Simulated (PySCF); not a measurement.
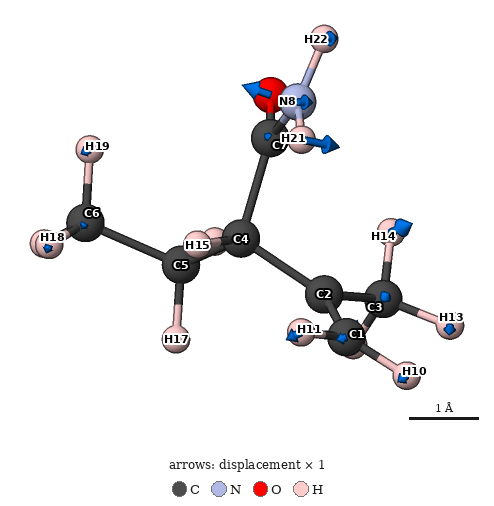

A relaxation of C7H13NO. The starting structure is drawn; blue arrows show the displacements, at their true length. The two geometries are superimposed by the best rigid fit.

The picture is a ball-and-stick view, seen at a tilt.

The start comes from GFN2-xTB. Its atoms were then displaced at random by about 0.01 Å.

Level of theory: PBE0-D3(BJ)/def2-SVP geometry optimisation, gas phase in PySCF. 

> Which element moves most?

Hydrogen: up to 0.65 Å, against 0.46 Å for oxygen.

> What did the optimiser do to the structure, and how much energy did it gain?

The energy falls by 0.218 eV in 12 geometry steps. An H atom moves most after the best rigid fit: 0.65 Å. Largest moves by element: H 0.65 Å, O 0.46 Å, N 0.27 Å, C 0.17 Å. Near-neighbour distances that change, for instance: C–C 1.472 → 1.514 Å, C–H 1.054 → 1.094 Å, C–H 1.073 → 1.103 Å, H–N 0.985 → 1.011 Å. Bond angles that change, for instance: C–C–H 111.0° → 107.3°, H–C–H 109.4° → 106.4°, C–C–H 123.9° → 121.4°. The run took 3.9 min on 1 thread of Intel(R) Xeon(R) Platinum 8488C, on a shared host.
